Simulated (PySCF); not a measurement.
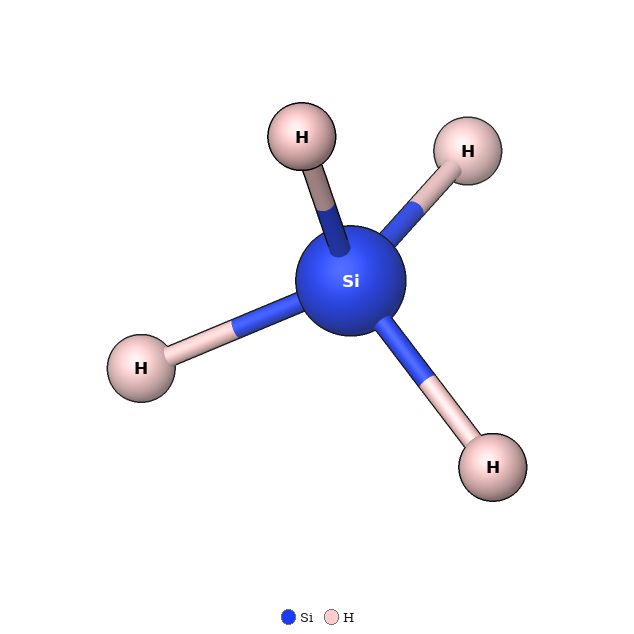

Computed geometry: PBE0-D4/def2-TZVP optimisation. No frequency run is at hand to confirm it as a minimum. Method: RHF-CCSD(T), frozen core/def2-TZVPP, density fitting (PySCF 2.14.0).

Predict the main results.

The species is SiH₄.
- T1 diagnostic: 0.011

Time and hardware: the CCSD(T)/def2-TZVPP run behind this (5 atoms in its input) needed 8.9 s of wall time on 4 threads of Arm Neoverse V1. The host was shared with other jobs.
